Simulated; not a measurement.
# Calculations on C$_{2}$H$_{8}$BNSi

### Relaxation

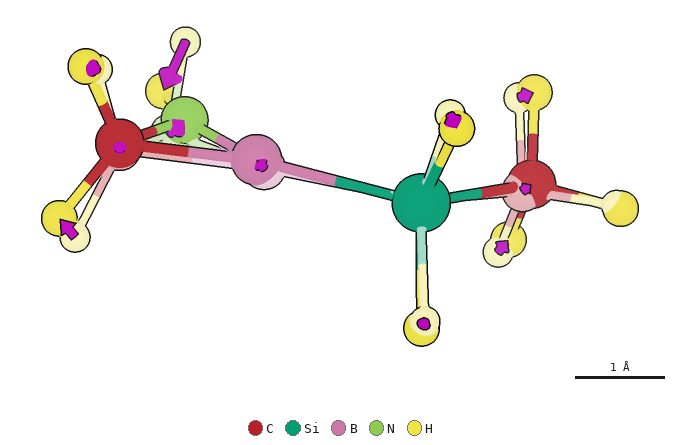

A relaxation of C₂H₈BNSi. The starting structure is drawn faded, the final one solid; purple arrows show the displacements, at their true length. The two geometries are superimposed by the best rigid fit.

Style: ball-and-stick. Shown from a free direction.

The run was meant to prepare an end point of a later path (torsion) calculation, from a guessed geometry; whether the relaxed structure still is that end point isn't judged here.

Level of theory: RKS PBE0-D4/def2-mTZVP.

The input:
```yaml
crystal:
  periodic: [false, false, false]
  atoms:
    - { symbol: C, position_ang: [-2.1581, -0.3127, -0.3923] }
    - { symbol: Si, position_ang: [-0.5145, -1.0371, -0.548] }
    - { symbol: B, position_ang: [0.7596, 0.1256, 0.2859] }
    - { symbol: C, position_ang: [2.3121, 0.5329, 0.7131] }
    - { symbol: "N", position_ang: [1.2034, 1.4338, 1.0342] }
    - { symbol: H, position_ang: [-2.9528, -0.9139, -0.8909] }
    - { symbol: H, position_ang: [-2.1821, 0.7242, -0.9013] }
    - { symbol: H, position_ang: [-2.4278, -0.1239, 0.6604] }
    - { symbol: H, position_ang: [-0.1629, -1.1843, -1.9246] }
    - { symbol: H, position_ang: [-0.5048, -2.3437, 0.1423] }
    - { symbol: H, position_ang: [2.6204, -0.0263, 1.6183] }
    - { symbol: H, position_ang: [2.913, 0.8645, -0.0998] }
    - { symbol: H, position_ang: [1.1148, 2.2262, 0.3175] }
basis:
  gaussian: { orbitals: def2-mTZVP }
hamiltonian:
  xc: pbe0
  dispersion: d4
relax:
  f_tol: 0.015
  max_steps: 40
```

Run as
```bash
dft run input.yaml --threads 2 --pin off --max-ram 3072MiB --backend cpu --events-out ev --progress --plain --runs-dir out
```

Which element moves most?

Hydrogen: up to 0.79 Å, against 0.30 Å for nitrogen.

What did the optimiser do to the structure, and how much energy did it gain?

Over 15 accepted moves (16 points after the start) the energy falls by 131.4 kJ/mol. Largest force component: 4.1 eV/Å at the start, 0.0082 eV/Å at the end. The line search rejected the trial step at point 10 of the run, counted from 0. The forces were under the threshold at step 9 (counted from 0), but the run went on from there. H13 moves most after the best rigid fit: 0.79 Å. Largest moves by element: H 0.79 Å, N 0.30 Å, B 0.15 Å, C 0.13 Å, Si 0.04 Å. Some distances before and after: B3–N5 1.571 → 1.347 Å, B3–C4 1.661 → 1.577 Å, C1–Si2 1.803 → 1.883 Å, Si2–B3 1.916 → 1.993 Å. Bond angles that change, for instance: B3–N5–H13 105.9° → 156.2°, C4–N5–H13 111.8° → 135.5°, H11–C4–H12 128.6° → 113.6°.

### Relaxation

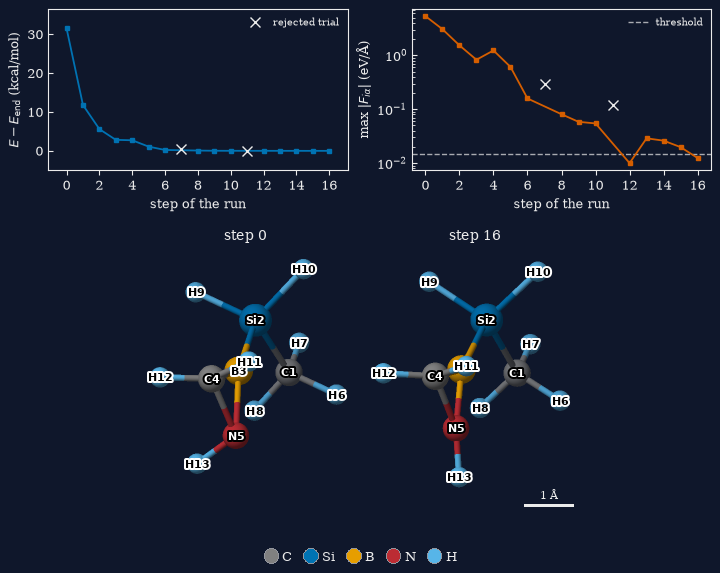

First and last geometry of a relaxation of C$_{2}$H$_{8}$BNSi, with the history of the run. A ball-and-stick model, seen from a free direction.

The run was meant to prepare an end point of a later path (torsion) calculation, from a guessed geometry; whether the relaxed structure still is that end point isn't judged here.

These are results of RKS PBE0-D4/def2-mTZVP, not measurements. (no spin polarisation; force threshold 0.015 eV/Å; at most 40 steps)

Q: Did the run converge, and what did it change?

A: It converged. Over 14 accepted moves (16 points after the start) the energy falls by 31.6 kcal/mol. Largest force component: 5.3 eV/Å at the start, 0.012 eV/Å at the end. The line search rejected the trial steps at points 7, 11 of the run, counted from 0. The forces were under the threshold at step 12 (counted from 0), but the run went on from there. The atom that moves furthest after the best rigid fit is H13 (0.79 Å). Largest moves by element: H 0.79 Å, N 0.30 Å, B 0.14 Å, C 0.13 Å, Si 0.05 Å. Among the contacts that change: B3–N5 1.571 → 1.347 Å, B3–C4 1.661 → 1.577 Å, C1–Si2 1.803 → 1.883 Å, Si2–B3 1.916 → 1.993 Å. Bond angles that change, for instance: B3–N5–H13 105.9° → 156.1°, C4–N5–H13 111.8° → 135.6°, H11–C4–H12 128.6° → 113.6°. The run took 97 s on 2 threads of Intel(R) Xeon(R) Platinum 8259CL CPU @ 2.50GHz (Skylake/Cascade Lake), on a shared host, peak memory 0.29 GiB.

### Path

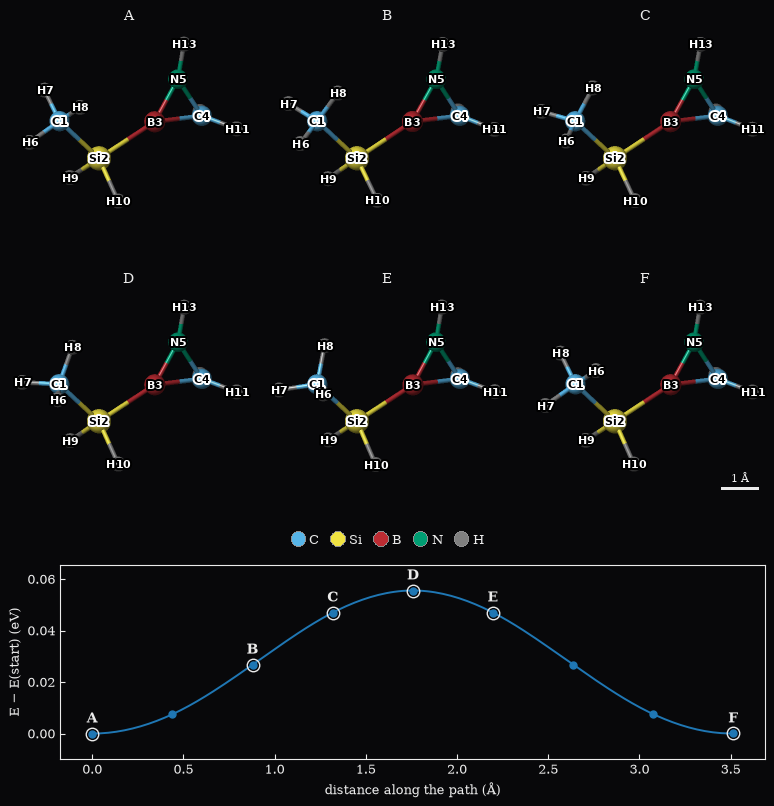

NEB run on C2H8BNSi. Images are numbered from 0 (start) to 8 (end). Frames A to F are images 0, 2, 3, 4, 5, 8. Style: ball-and-stick. Shown at a tilt.

The calculation used RKS PBE0-D4/def2-mTZVP.

The input:
```yaml
crystal:
  periodic: [false, false, false]
  atoms:
    - { symbol: C, position_ang: [-2.252788, -0.258279, -0.474031] }
    - { symbol: Si, position_ang: [-0.539102, -1.037169, -0.509355] }
    - { symbol: B, position_ang: [0.889038, 0.152265, 0.210216] }
    - { symbol: C, position_ang: [2.371928, 0.514928, 0.605802] }
    - { symbol: "N", position_ang: [1.18614, 1.352987, 0.742447] }
    - { symbol: H, position_ang: [-3.006796, -0.938858, -0.875703] }
    - { symbol: H, position_ang: [-2.279996, 0.65799, -1.068089] }
    - { symbol: H, position_ang: [-2.545467, -0.001029, 0.546537] }
    - { symbol: H, position_ang: [-0.181926, -1.410392, -1.910722] }
    - { symbol: H, position_ang: [-0.541978, -2.303218, 0.282828] }
    - { symbol: H, position_ang: [2.820658, 0.141917, 1.526244] }
    - { symbol: H, position_ang: [3.102326, 0.813567, -0.145854] }
    - { symbol: H, position_ang: [0.998263, 2.280592, 1.084481] }
basis:
  gaussian: { orbitals: def2-mTZVP }
hamiltonian:
  xc: pbe0
  dispersion: d4
neb:
  order_check: false
  images: 7
  f_tol: 0.03
  max_iterations: 46
  initial_path: idpp
  final_atoms:
    - { symbol: C, position_ang: [-2.25123614, -0.25106087, -0.49261122] }
    - { symbol: Si, position_ang: [-0.52113364, -0.9826612, -0.61903281] }
    - { symbol: B, position_ang: [0.88598597, 0.14768443, 0.22574893] }
    - { symbol: C, position_ang: [2.36519523, 0.49211615, 0.65157283] }
    - { symbol: "N", position_ang: [1.16460471, 1.2862955, 0.88878273] }
    - { symbol: H, position_ang: [-2.54483834, -0.11581291, 0.55102505] }
    - { symbol: H, position_ang: [-2.99225469, -0.89895151, -0.96623646] }
    - { symbol: H, position_ang: [-2.30112548, 0.72514711, -0.9805993] }
    - { symbol: H, position_ang: [-0.16335415, -1.18805632, -2.05455776] }
    - { symbol: H, position_ang: [-0.49452988, -2.33070982, 0.02332098] }
    - { symbol: H, position_ang: [2.82823584, 0.02643579, 1.5216756] }
    - { symbol: H, position_ang: [3.08399541, 0.88828523, -0.06595717] }
    - { symbol: H, position_ang: [0.96075517, 2.16658942, 1.33166959] }
```

Run as
```bash
dft run input.yaml --threads 2 --pin off --max-ram 3072MiB --backend cpu --events-out ev --progress --plain --runs-dir out
```

Question: Read off the barrier and say what moves.

Answer: The two ends have the same energy, and the highest point, image 4, lies 0.056 eV above the start. The motion is a rotation about the C–Si bond by about 120°. No bond forms or breaks between the ends. The band converged in 4 iterations. The largest component of the band force went from 0.47 to 0.016 eV/Å. The climbing image converged on the top of the path. Its vibrational analysis gives one imaginary mode (156i cm⁻¹), as a transition state must have.

The run took 2.8 min on 2 threads of Intel(R) Xeon(R) Platinum 8259CL CPU @ 2.50GHz (Skylake/Cascade Lake), with other jobs on the host, peak memory 0.3 GiB.
